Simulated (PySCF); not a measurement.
# C₃H₇BNP: a tour of settings

Aim: see how C₃H₇BNP (`CB(P)CC#N`) answers to the choice of functional, basis, grid and SCF options.

Programs: PySCF 2.14.0, with density-fitted response routines of our own. Each step states its level of theory. These are calculated values for one molecule in the gas phase, unless marked as measured. Atoms are numbered from 0 throughout.

## Step 1: The molecule as given

13 atoms, charge 0, multiplicity 1; geometry from: GFN2-xTB.

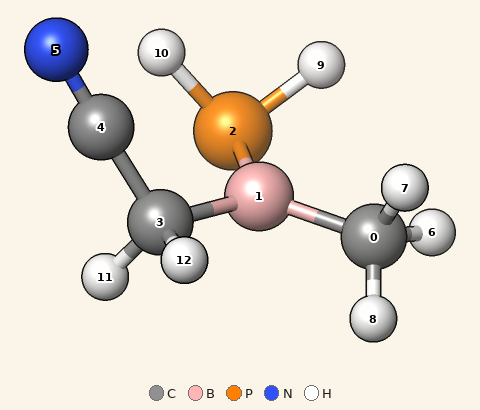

As it starts; carbon grey, boron pink, phosphorus orange, nitrogen blue, hydrogen white, atoms numbered.

## Step 2: Nuclear shieldings: PBE0/pcSseg-1

The job: settings as JSON, then the geometry in Å.

```
{"job": {"kind": "nmr", "xc": "PBE0", "basis": "pcSseg-1"}, "charge": 0, "multiplicity": 1}
C     -1.337574    -1.165118    -0.089617
B     -0.236148    -0.104040     0.276413
P     -0.642635     1.418897     1.300369
C      1.289120    -0.403306    -0.103038
C      1.870308     0.692440    -0.827754
N      2.298748     1.576078    -1.415025
H     -2.292319    -0.995504     0.404830
H     -1.525248    -1.135440    -1.164526
H     -1.022664    -2.185610     0.128000
H     -1.831975     1.783704     0.701631
H      0.140297     2.355294     0.656508
H      1.872687    -0.527116     0.815758
H      1.413015    -1.309793    -0.701277
```

Method: GIAO PBE0/pcSseg-1 NMR shielding, non-relativistic, gas phase.

The run is started by

```bash
$ OMP_NUM_THREADS=1 python probes_run.py task.json out
```

The driver reads the jobs from task.json and runs them one after another.

What it wrote:

```text
coarse grid: 11376 points
cycle   1  E = -538.9664448996  dE =  5.756e-01  |g| = 4.933e-01  |ddm| = 3.212e+00
cycle   2  E = -538.8461875747  dE =  1.203e-01  |g| = 9.012e-01  |ddm| = 1.179e+00
cycle   3  E = -539.0228416481  dE = -1.767e-01  |g| = 1.664e-01  |ddm| = 7.620e-01
cycle   4  E = -539.0291249614  dE = -6.283e-03  |g| = 3.567e-02  |ddm| = 1.404e-01
cycle   5  E = -539.0294101224  dE = -2.852e-04  |g| = 1.133e-02  |ddm| = 4.715e-02
cycle   6  E = -539.0294490642  dE = -3.894e-05  |g| = 1.625e-03  |ddm| = 1.589e-02
cycle   7  E = -539.0294495862  dE = -5.221e-07  |g| = 6.438e-04  |ddm| = 2.341e-03
final grid: 105360 points
cycle   8  E = -539.0616252302  dE = -2.727e-05  |g| = 6.570e-03  |ddm| = 2.659e-02
cycle   9  E = -539.0616218637  dE =  3.366e-06  |g| = 7.408e-03  |ddm| = 1.212e-02
cycle  10  E = -539.0616361553  dE = -1.429e-05  |g| = 8.367e-04  |ddm| = 7.258e-03
cycle  11  E = -539.0616363207  dE = -1.654e-07  |g| = 3.409e-04  |ddm| = 1.023e-03
cycle  12  E = -539.0616363429  dE = -2.215e-08  |g| = 1.017e-04  |ddm| = 2.743e-04
cycle  13  E = -539.0616363454  dE = -2.554e-09  |g| = 2.024e-05  |ddm| = 1.016e-04
cycle  14  E = -539.0616363455  dE = -1.066e-10  |g| = 3.770e-06  |ddm| = 2.231e-05
converged SCF energy = -539.0616363455

GIAO shielding tensors (ppm)
atom      isotropic    diamagn.    paramagn.     s11        s22        s33       span
  0 C      168.508     251.999     -83.491    146.498    175.104    183.921     37.423
  1 B        5.202     192.081    -186.879    -88.487    -18.733    122.826    211.312
  2 P      515.107     968.573    -453.466    430.164    500.001    615.157    184.993
  3 C      171.004     253.426     -82.422    152.163    176.469    184.379     32.215
  4 C       63.918     261.319    -197.401    -56.215    -42.891    290.860    347.075
  5 N      -29.099     340.549    -369.647   -202.114   -185.525    300.342    502.456
  6 H       30.021      30.652      -0.630     25.821     30.025     34.218      8.397
  7 H       30.607      30.500       0.108     27.230     28.540     36.052      8.821
  8 H       30.632      30.275       0.357     26.595     29.014     36.288      9.693
  9 H       29.136      30.930      -1.794     24.574     27.064     35.771     11.197
 10 H       28.286      31.211      -2.924     22.939     27.328     34.591     11.652
 11 H       29.370      29.004       0.366     26.082     27.246     34.783      8.700
 12 H       29.283      30.228      -0.945     24.863     28.650     34.335      9.472
```

Run time: 50 s. Hardware: 1 thread of Intel Xeon at 2.50GHz, shared host; peak memory 0.71 GiB.

The references, computed at this level on geometries of the same kind, shield at (ppm): 1H TMS 31.72, 13C TMS 186.9, 15N NH3 267.7, 31P H3PO4 318.4, 11B BF3·OEt2 100.1. Their shielding less the atom's gives the shift. The references are single molecules in the gas phase, so shifts against H2O, NH3, PH3, H3PO4 or CFCl3 are not on the usual liquid scales and can be off by tens of ppm. Atoms listed in one row are averaged.

```csv
atoms,environment,σ (ppm),δ (ppm),δ scaled to CDCl3
C4,nitrile carbon,63.9,123.0,118.1
C0,methyl carbon bonded to B,168.5,18.4,16.1
C3,"sp3 CH2 bonded to B, α to a nitrile",171.0,15.9,13.6
"H9, H10",hydrogen on a phosphorus bonded to B,28.71,3.01,–
"H11, H12","hydrogen on an sp3 CH2 bonded to B, α to a nitrile",29.33,2.39,2.36
"H6, H7, H8",hydrogen on a methyl carbon bonded to B,30.42,1.30,1.33
B1,"boron bonded to 2 C, P",5.2,94.9,–
P2,"phosphorus bonded to B, 2 H",515.1,-196.7,–
N5,nitrile nitrogen,-29.1,296.8,–
```

The scaled column applies a straight-line fit of computed shieldings to shifts measured in CDCl3 (root-mean-square error 0.16 ppm for H, 1.9 ppm for C).

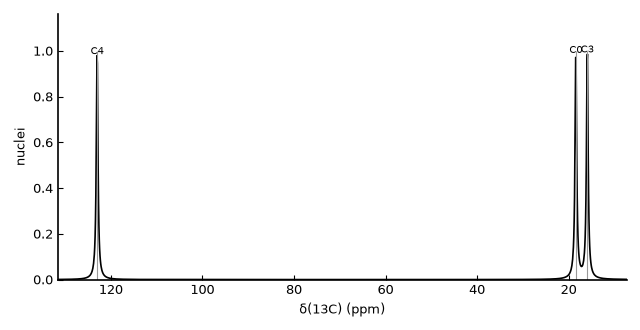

13C lines at the computed shifts, without couplings. Lines are broadened to a width of 0.43 ppm (Lorentzian).

The run also stored atomic charges by several schemes (e):

```csv
atoms,Mulliken,IAO,Hirshfeld,ESP fit
C0,-0.50,-0.57,-0.19,-0.75
B1,0.26,0.14,0.16,0.50
P2,-0.07,0.10,0.02,-0.38
C3,-0.39,-0.44,-0.11,-0.39
C4,0.01,0.15,0.08,0.39
N5,-0.25,-0.27,-0.24,-0.51
```

Hirshfeld charges:

C0 -0.19; B1 0.16; P2 0.02; C3 -0.11; C4 0.08; N5 -0.24; H6 0.04; H7 0.06; H8 0.05; H9 0.00; H10 0.00; H11 0.07; H12 0.07

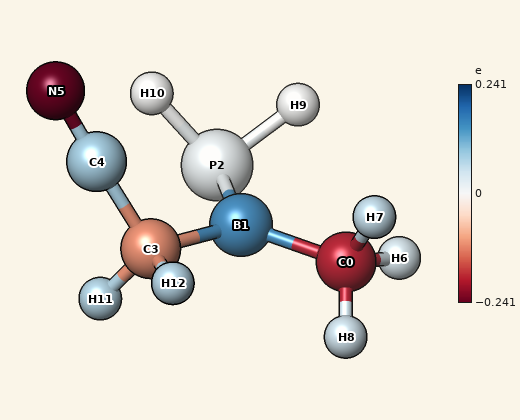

Hirshfeld charges, as colours on the atoms.

Mayer bond orders: C0–B1 1.08, B1–P2 1.21, B1–C3 0.90, C3–C4 1.04, C4–N5 3.04.

Orbitals, density, ELF and potential are computed afterwards from the orbital file.

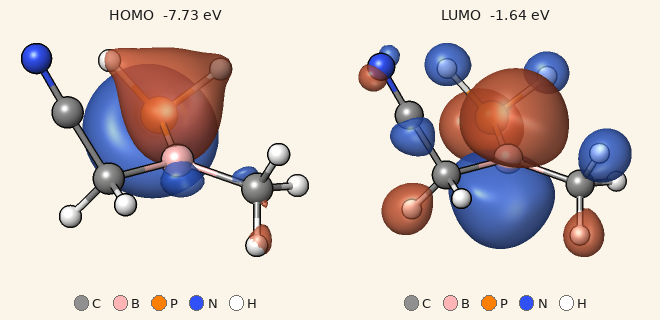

Frontier orbitals at PBE0/pcSseg-1; each surface holds 70 % of the orbital's density, blue and red mark the sign.

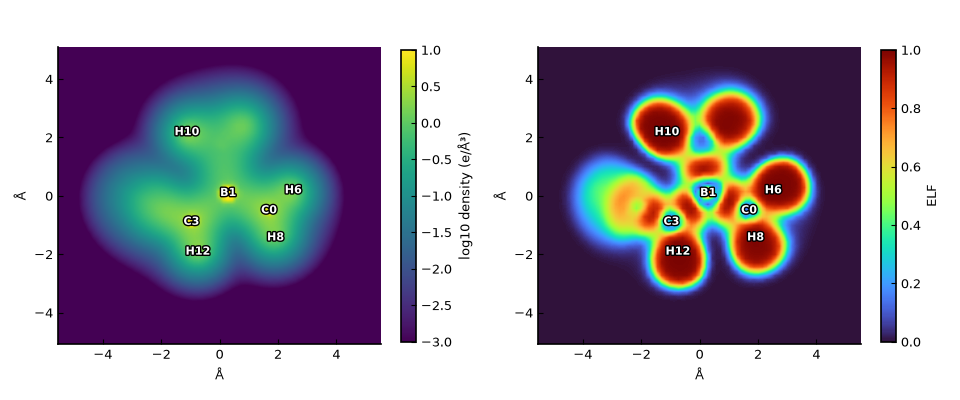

Density (left) and ELF (right) in a plane through or near 7 of the atoms.

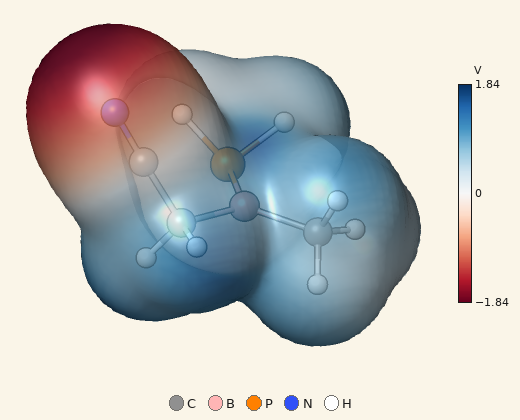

The potential that a unit positive charge feels on the 0.002 e/bohr³ surface, from -1.84 V near N5 to 1.40 V near B1.

## Step 3: Excited states and response: PBE0/def2-SVPD

Same as in step 2 but for these lines:

```diff
@@ -1,2 +1,2 @@
-{"job": {"kind": "nmr", "xc": "PBE0", "basis": "pcSseg-1"}, "charge": 0, "multiplicity": 1}
+{"job": {"kind": "uv", "xc": "PBE0", "basis": "def2-SVPD", "nstates": 6, "ntriplets": 2}, "charge": 0, "multiplicity": 1}
 C     -1.337574    -1.165118    -0.089617
```

Method: TDDFT PBE0/def2-SVPD, vertical, gas phase, core orbitals frozen in the response.

What it wrote:

```text
coarse grid: 11376 points
cycle   1  E = -538.7375090909  dE =  5.354e-01  |g| = 4.750e-01  |ddm| = 4.724e+00
cycle   2  E = -538.6186534634  dE =  1.189e-01  |g| = 8.814e-01  |ddm| = 1.734e+00
cycle   3  E = -538.7914173835  dE = -1.728e-01  |g| = 1.591e-01  |ddm| = 1.146e+00
cycle   4  E = -538.7973205770  dE = -5.903e-03  |g| = 3.387e-02  |ddm| = 1.917e-01
cycle   5  E = -538.7975809472  dE = -2.604e-04  |g| = 1.179e-02  |ddm| = 6.159e-02
cycle   6  E = -538.7976266712  dE = -4.572e-05  |g| = 1.359e-03  |ddm| = 2.240e-02
cycle   7  E = -538.7976271585  dE = -4.873e-07  |g| = 6.216e-04  |ddm| = 3.642e-03
final grid: 105360 points
cycle   8  E = -538.8595795617  dE = -2.587e-05  |g| = 6.434e-03  |ddm| = 9.795e-02
cycle   9  E = -538.8595765372  dE =  3.024e-06  |g| = 7.164e-03  |ddm| = 1.874e-02
cycle  10  E = -538.8595904530  dE = -1.392e-05  |g| = 7.201e-04  |ddm| = 9.451e-03
cycle  11  E = -538.8595905974  dE = -1.444e-07  |g| = 2.899e-04  |ddm| = 1.391e-03
cycle  12  E = -538.8595906128  dE = -1.544e-08  |g| = 1.129e-04  |ddm| = 3.916e-04
cycle  13  E = -538.8595906159  dE = -3.031e-09  |g| = 2.242e-05  |ddm| = 1.715e-04
cycle  14  E = -538.8595906160  dE = -1.355e-10  |g| = 4.126e-06  |ddm| = 4.271e-05
converged SCF energy = -538.8595906160

Static polarisability (au): isotropic 79.132, principal 64.955 84.953 87.487

Singlet excitations
state   eV       nm        f      main configurations
  1   5.0257    246.7   0.08819   H->L 0.91
  2   5.8932    210.4   0.01033   H-1->L 0.94
  3   6.2161    199.5   0.03645   H-2->L 0.83, H-3->L 0.10
  4   6.6126    187.5   0.04187   H->L+1 0.96
  5   6.7895    182.6   0.01111   H-3->L 0.83, H-2->L 0.12
  6   6.9481    178.4   0.01483   H->L+2 0.93

Triplet excitations (Tamm-Dancoff, eV): 3.8422 5.4396
```

It took 60 s on 1 thread of Intel Xeon at 2.50GHz, shared host; peak memory 0.74 GiB.

The orbitals next to the gap, with their largest atomic shares:

```csv
orbital,eV,atoms
HOMO−3,-9.83,"N5 18 %, P2 18 %, B1 16 %"
HOMO−2,-9.26,"N5 31 %, C4 22 %, P2 10 %"
HOMO−1,-8.96,"N5 34 %, C4 23 %, C3 14 %"
HOMO,-7.71,"P2 62 %, B1 17 %, H9 6 %"
LUMO,-1.64,"B1 42 %, P2 18 %, C0 11 %"
LUMO+1,-0.02,"B1 36 %, P2 10 %, C0 8 %"
LUMO+2,0.64,"P2 38 %, H9 10 %, B1 9 %"
```

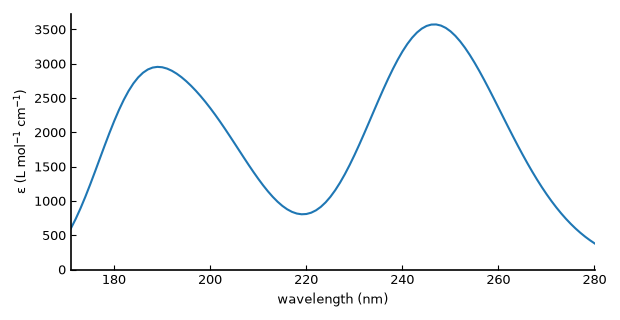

Absorption spectrum: each of the 6 states is a Gaussian band of 0.4 eV half-width at 1/e. Beyond the last state computed it falls off for lack of states.

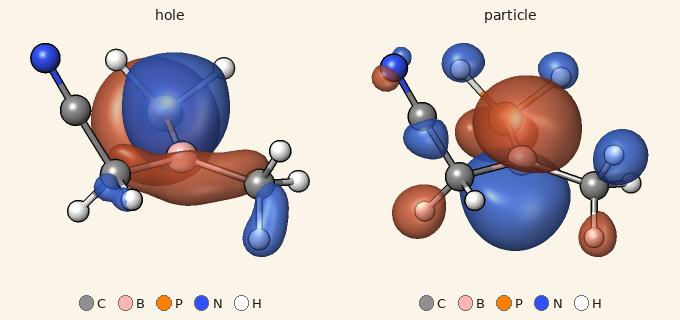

Leading natural transition orbitals of singlet state 1: the electron leaves the hole (left) for the particle orbital (right).

Ground-state properties from the same run:

```csv
property,computed
dipole moment (D),3.92
polarisability (Å³),11.73
HOMO–LUMO gap (eV),6.07
−ε(HOMO) (eV),7.71
```

## Step 4: Shielding tensors: wB97X/pcSseg-1

Same as in step 3 but for these lines:

```diff
@@ -1,2 +1,2 @@
-{"job": {"kind": "uv", "xc": "PBE0", "basis": "def2-SVPD", "nstates": 6, "ntriplets": 2}, "charge": 0, "multiplicity": 1}
+{"job": {"kind": "nmr", "xc": "wB97X", "basis": "pcSseg-1", "pop": true, "gauge": [10, 10, 10], "scf": {"max_cycle": 64}}, "charge": 0, "multiplicity": 1}
 C     -1.337574    -1.165118    -0.089617
```

Method: common gauge origin wB97X/pcSseg-1 NMR shielding, non-relativistic, gas phase.

What it wrote:

```text
final grid: 105360 points
cycle   1  E = -539.2994465080  dE =  7.951e-01  |g| = 5.378e-01  |ddm| = 3.144e+00
cycle   2  E = -539.2615709281  dE =  3.788e-02  |g| = 7.669e-01  |ddm| = 1.055e+00
cycle   3  E = -539.3820983062  dE = -1.205e-01  |g| = 4.858e-02  |ddm| = 5.302e-01
cycle   4  E = -539.3829243562  dE = -8.261e-04  |g| = 2.455e-02  |ddm| = 8.251e-02
cycle   5  E = -539.3831024836  dE = -1.781e-04  |g| = 4.812e-03  |ddm| = 3.167e-02
cycle   6  E = -539.3831132038  dE = -1.072e-05  |g| = 1.369e-03  |ddm| = 1.002e-02
cycle   7  E = -539.3831142179  dE = -1.014e-06  |g| = 4.741e-04  |ddm| = 3.480e-03
cycle   8  E = -539.3831143458  dE = -1.280e-07  |g| = 1.196e-04  |ddm| = 1.096e-03
cycle   9  E = -539.3831143611  dE = -1.528e-08  |g| = 4.072e-05  |ddm| = 4.256e-04
cycle  10  E = -539.3831143625  dE = -1.420e-09  |g| = 1.373e-05  |ddm| = 1.379e-04
cycle  11  E = -539.3831143627  dE = -1.830e-10  |g| = 6.334e-06  |ddm| = 6.083e-05
converged SCF energy = -539.3831143627

GIAO shielding tensors (ppm)
atom      isotropic    diamagn.    paramagn.     s11        s22        s33       span
  0 C      -16.555    -253.407     236.852   -158.487   -102.978    211.800    370.287
  1 B     -131.085     155.239    -286.324   -414.322    -97.266    118.334    532.657
  2 P      530.022    1343.952    -813.930    487.123    514.017    588.927    101.804
  3 C      169.431     327.896    -158.465     14.029    147.060    347.204    333.175
  4 C       97.774     419.256    -321.482    -95.008     96.917    291.414    386.422
  5 N       93.363     683.053    -589.690   -184.674     -3.505    468.267    652.942
  6 H     -164.425    -572.992     408.567   -347.133   -263.775    117.633    464.766
  7 H     -220.312   -1061.279     840.967   -378.546   -355.729     73.337    451.883
  8 H     -133.378    -614.060     480.682   -311.368   -227.925    139.158    450.527
  9 H     -360.820    -669.024     308.204   -780.359   -560.697    258.597   1038.956
 10 H      407.243     936.000    -528.757   -160.309    584.346    797.693    958.002
 11 H      175.632     911.830    -736.197    -66.266    221.781    371.382    437.648
 12 H     -121.071    -806.101     685.030   -297.754   -217.822    152.364    450.117
```

Wall time 30 s (1 thread of Intel Xeon at 2.50GHz, shared host); peak memory 0.79 GiB.

The run ended normally, but its values are not to be used for the molecule: a common gauge origin replaces GIAOs, so the shieldings depend on where the origin lies. Its shieldings differ from those of step 2 (PBE0/pcSseg-1) by up to 390 ppm (H9).

(Part 1 of 2 ends here.)
